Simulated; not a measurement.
# CH7BSSi: vertical energies of changing the electron count from a Python script

A script is to give vertical energies of changing the electron count; the system is CH7BSSi.

Computed with an electronic-structure code, driven from Python. Level of theory: B3LYP/def2-SVPD.

### 1 The system

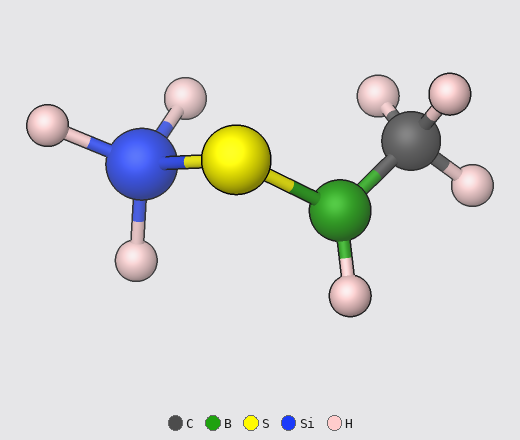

The structure that the script starts from, seen from a chosen angle (carbon dark grey, boron green, sulfur yellow, silicon blue, hydrogen pink).

The script holds or builds the structure itself.

### 2 The script

Contents of ch7bssi.py:

```python
import dft as az

SETTINGS = {
    'basis_set': 'def2-SVPD',
    'xc': 'B3LYP',
}


def single_point(molecule, charge=0, unpaired=0):
    calc = (
        molecule.calculation()
        .basis(gaussian=SETTINGS['basis_set'])
        .functional(SETTINGS['xc'])
        .accuracy('medium')
    )
    if charge:
        calc = calc.charge(charge)
    if unpaired:
        calc = calc.spin('collinear', total=unpaired)
    return calc.run(threads=1).report['free_energy_ev']

GEOMETRY = '''
C    -1.05030    1.41480    0.13910
B     0.22110    0.94360   -0.58230
S     1.59880    0.23260    0.43160
Si    0.96120   -1.76300    0.24090
H    -1.79900    1.84700   -0.65330
H    -0.84530    2.28170    0.84460
H    -1.55270    0.62190    0.67340
H     0.37840    1.04930   -1.76080
H    -0.45260   -1.84820    0.87760
H     1.79100   -2.69920    0.96790
H     0.81480   -2.13750   -1.15800
'''

geometry = az.Crystal.molecule()
for line in GEOMETRY.strip().splitlines():
    symbol, *xyz = line.split()
    geometry = geometry.atom(symbol, [float(v) for v in xyz])

parent = single_point(geometry, 0, 0)
cation = single_point(geometry, 1, 1)
print(f'E(N)   = {parent:.5f} eV')
print(f'E(N-1) = {cation:.5f} eV  (1 unpaired)')
print(f'vertical ionisation energy {cation - parent:.3f} eV')
anion = single_point(geometry, -1, 1)
print(f'E(N+1) = {anion:.5f} eV  (1 unpaired)')
print(f'vertical electron affinity {parent - anion:.3f} eV' + ('' if anion < parent else ' (unbound in this basis)'))
print(f'fundamental gap IP - EA = {cation + anion - 2 * parent:.3f} eV')
```

### 3 The run

Started as:

```console
python ch7bssi.py
```

The program printed:

```text
E(N)   = -20535.22545 eV
E(N-1) = -20526.19925 eV  (1 unpaired)
vertical ionisation energy 9.026 eV
E(N+1) = -20535.47763 eV  (1 unpaired)
vertical electron affinity 0.252 eV
fundamental gap IP - EA = 8.774 eV
```

Wall time 30 s (1 thread of Arm Neoverse V1, shared host); peak memory 0.48 GiB.

Lines on the test bed's own set-up are left out of the output.

### 4 The runs side by side

One row for each of the 3 runs:

| run | system | unpaired or total moment | energy (eV) | <S²> | SCF cycles | CPU time (s) |
| --- | --- | --- | --- | --- | --- | --- |
| 1 | CH7BSSi | not set | -20535.2254 | 0.00 | 18 | 5.6 |
| 2 | CH7BSSi, charge +1 | 1 | -20526.1993 | 0.75 | 19 | 12 |
| 3 | CH7BSSi, charge -1 | 1 | -20535.4776 | 0.75 | 19 | 12 |

Totals carry meaning only in balanced differences at one level of theory.

### 5 Outcome

| quantity | value |
| --- | --- |
| vertical ionisation energy | 9.026 eV |
| vertical electron affinity | 0.252 eV |
| runs compared | 3 |

The ionisation energy is a difference of two total energies at the neutral geometry. The anion lies below the neutral molecule at this geometry. At this unrelaxed geometry removing an electron costs 9.03 eV and adding one releases 0.25 eV. Notes:
- The geometry is a force-field or estimated start, not a minimum of this method, and the basis set is short of its limit. All parts are taken at fixed geometry, without zero-point energy. At an unrelaxed start these energies can be a whole eV from those at the minimum, and a small affinity can change sign.
- b3lyp holds the VWN-RPA fit, as in Gaussian; the form of ORCA and Turbomole is b3lyp5.
